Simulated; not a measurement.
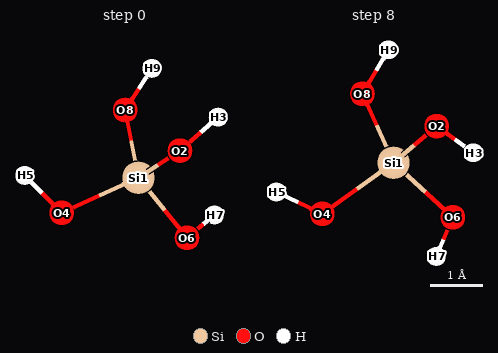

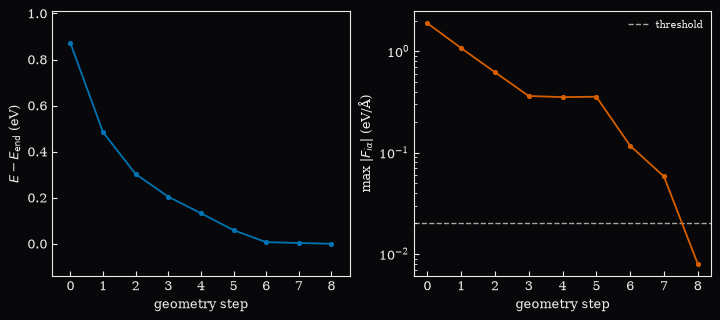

First and last geometry of a relaxation of SiH4O4, with the history of the run. Style: ball-and-stick. Shown at a tilt.

The run prepares the start of a later molecular dynamics calculation, from a guessed geometry.

All numbers below come from RKS BLYP-D4/6-31G.

The input:
```yaml
crystal:
  periodic: [false, false, false]
  atoms:
    - { symbol: Si, position_ang: [0.0, 0.0, 0.0] }
    - { symbol: O, position_ang: [0.0, 0.0, 1.68] }
    - { symbol: H, position_ang: [-0.9095, -0.2814, 2.0171] }
    - { symbol: O, position_ang: [1.5842, 0.0, -0.5594] }
    - { symbol: H, position_ang: [1.9006, -0.9521, -0.6761] }
    - { symbol: O, position_ang: [-0.7913, 1.3709, -0.5594] }
    - { symbol: H, position_ang: [-1.7491, 1.1401, -0.7818] }
    - { symbol: O, position_ang: [-0.7913, -1.3709, -0.5594] }
    - { symbol: H, position_ang: [-1.2459, -1.8365, 0.2129] }
basis:
  gaussian: { orbitals: "6-31G" }
hamiltonian:
  xc: blyp
  dispersion: d4
relax:
  f_tol: 0.02
  max_steps: 40
```

Launched with:
```bash
dft run input.yaml --threads 1 --pin off --max-ram 2048MiB --backend cpu --events-out ev --progress --plain --runs-dir out
```

> Did the run converge, and what did it change?

It converged. The largest move after the best rigid fit is that of H7, 0.97 Å. By element the largest moves are H 0.97 Å, O 0.51 Å, Si 0.32 Å. Among the contacts that change: Si1–O2 1.680 → 1.716 Å, O2–H3 1.010 → 0.983 Å. Bond angles that change, for instance: Si1–O4–H5 109.5° → 119.5°, Si1–O6–H7 109.5° → 119.4°, O2–Si1–O4 109.4° → 118.4°. Among other motions, groups turn about Si1–O2 by about 110°, Si1–O6 by about 110°, Si1–O8 by about 25°. The energy falls by 0.871 eV in 8 geometry steps. Largest force component: 1.9 eV/Å at the start, 0.008 eV/Å at the end. Cost: 12 s on 1 thread of Intel(R) Xeon(R) 6975P-C (Granite Rapids), on a shared host, peak memory 0.13 GiB.

```csv
step,"E − E(0), eV","largest force component, eV/Å"
0,0.0000,1.8964
1,-0.3863,1.0768
2,-0.5683,0.6227
3,-0.6666,0.3625
4,-0.7383,0.3535
5,-0.8117,0.3564
6,-0.8638,0.1172
7,-0.8675,0.0582
8,-0.8708,0.0080
```

Limits of the set-up: the basis has no polarisation functions, which atoms past neon need.
